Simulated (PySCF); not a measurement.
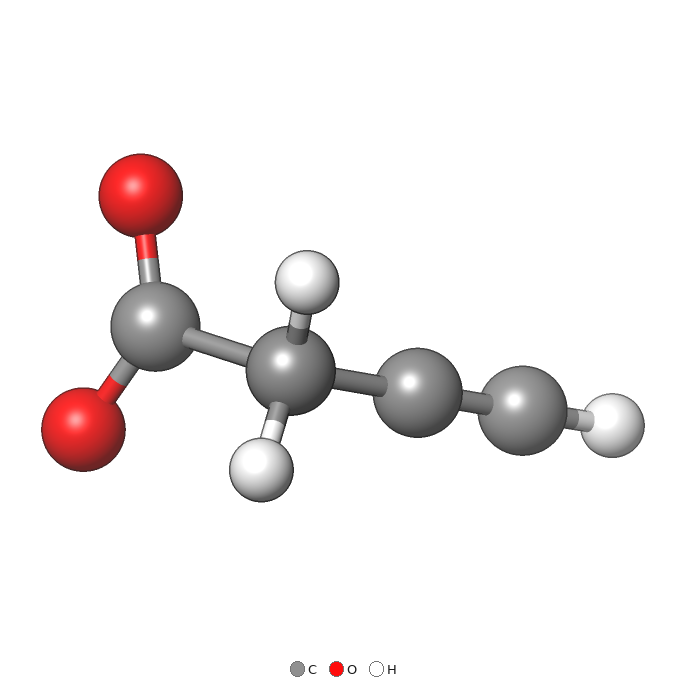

Charge −1, singlet. The geometry was computed by an optimisation with GFN2-xTB. No frequency run is at hand to confirm it as a minimum. Method: PBE0/def2-SVPD, gas phase (PySCF 2.14.0).

Predict the main results.

The species is C4H3O2(-) (`C#CCC(=O)[O-]`).
- HOMO energy (Kohn–Sham orbital): −1.73 eV
- mean static polarisability: 63.8 bohr³

Cost: the TDDFT PBE0/def2-SVPD run behind this (9 atoms in its input) needed 9.5 s of wall time on one thread of Arm Neoverse V2, with a peak memory of 0.62 GiB. The host was shared with other jobs.
